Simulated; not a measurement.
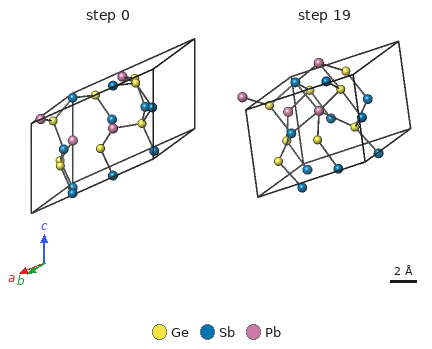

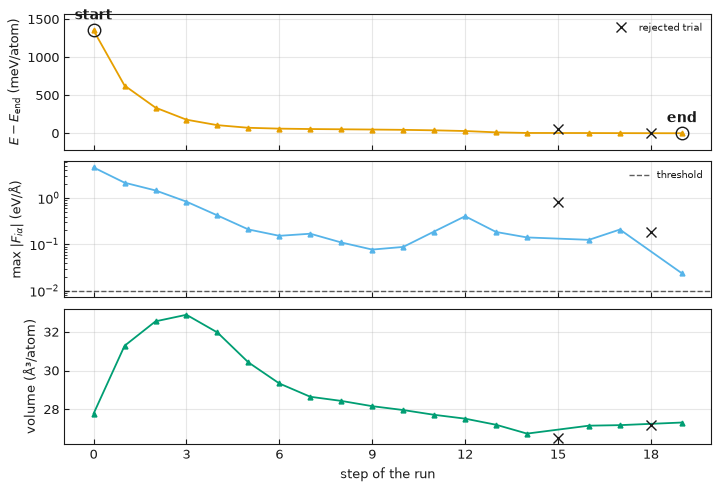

First and last geometry of a relaxation of crystalline Ge₂Sb₂Pb (built on the Ge2N2O-9 type type), with the history of the run. The picture is a ball-and-stick view of the conventional cell (2 times the calculation's cell), seen from a free direction. Lengths and directions refer to the drawn axes.

Computed with DFT, PBEsol, plane waves, PAW. Set-up: plane-wave cutoff 420 eV; k-point mesh 4 × 4 × 4; occupations fermi dirac; smearing width 0.03 eV; no spin polarisation; cell and atoms relaxed; force threshold 0.01 eV/Å; at most 120 steps.

### Read the history and describe the run.

The run was cut off at its time limit before the relaxation converged, so the last structure is only a point on the way. The largest moves relative to the cell, 1.20 Å, are those of Pb atoms. By element the largest moves are Pb 1.20 Å, Sb 0.96 Å, Ge 0.67 Å. The volume changes by −1.7 %, with a 12.628 → 10.587 Å (−16.2 %), b 6.856 → 7.541 Å (+10.0 %), c 7.568 → 7.225 Å (−4.5 %), β 122.0° → 108.7°. Near-neighbour distances that change, for instance: Pb–Sb 5.079 → 3.172 Å, Ge–Pb 4.494 → 3.041 Å, Pb–Sb 4.747 → 3.357 Å, Pb–Sb 4.234 → 3.120 Å. New bonds form, among them: Ge–Pb (4.49 → 3.04 Å), Pb–Sb (4.23 → 3.12 Å), Pb–Sb (4.75 → 3.36 Å), Pb–Sb (5.08 → 3.17 Å). Among the angles between lasting bonds that change: Sb–Ge–Pb 104.3° → 156.1°, Ge–Pb–Ge 125.0° → 77.9°, Sb–Ge–Sb 119.0° → 93.4°. The space group stays Cc (No. 9). The energy falls by 1352 meV per atom in 17 accepted moves (19 points after the start). The largest force component goes from 4.6 to 0.024 eV/Å. The pressure goes from 27.94 to −0.06 GPa. The line search rejected the trial steps at points 15, 18 of the run.

```
step  E − E(0), meV/atom  largest force component, eV/Å  pressure, GPa  volume, Å³/atom      note
   0                0.00                         4.5731          27.94           27.772          
   1             -725.26                         2.1472          11.08           31.279          
   2            -1015.55                         1.4613           4.54           32.544          
   3            -1174.04                         0.8374           0.41           32.883          
   4            -1246.21                         0.4227          -1.26           31.968          
   5            -1280.54                         0.2108          -0.97           30.423          
   6            -1291.83                         0.1536          -0.51           29.332          
   7            -1297.06                         0.1705          -0.09           28.645          
   8            -1300.27                         0.1104          -0.05           28.431          
   9            -1303.77                         0.0776           0.14           28.159          
  10            -1307.67                         0.0885           0.07           27.959          
  11            -1314.00                         0.1902           0.06           27.713          
  12            -1323.17                         0.4064           0.03           27.514          
  13            -1340.57                         0.1858          -0.23           27.199          
  14            -1348.63                         0.1418           0.31           26.742          
  15            -1293.65                         0.8278           1.18           26.506  rejected
  16            -1349.68                         0.1259          -0.36           27.151          
  17            -1350.92                         0.2098           0.01           27.179          
  18            -1347.73                         0.1825           0.49           27.199  rejected
  19            -1352.50                         0.0239          -0.06           27.314
```

The PBEsol relaxation behind this (10 atoms in its input) was stopped at its time limit after 5.7 min of wall time on 4 threads of Arm Neoverse V1, with a peak memory of 1.1 GiB. The command was `dft run input.yaml --threads 4 --pin off --max-ram 4608MiB --backend cpu --events-out ev --progress --plain --runs-dir out`. The host was shared, and the program was a development build.
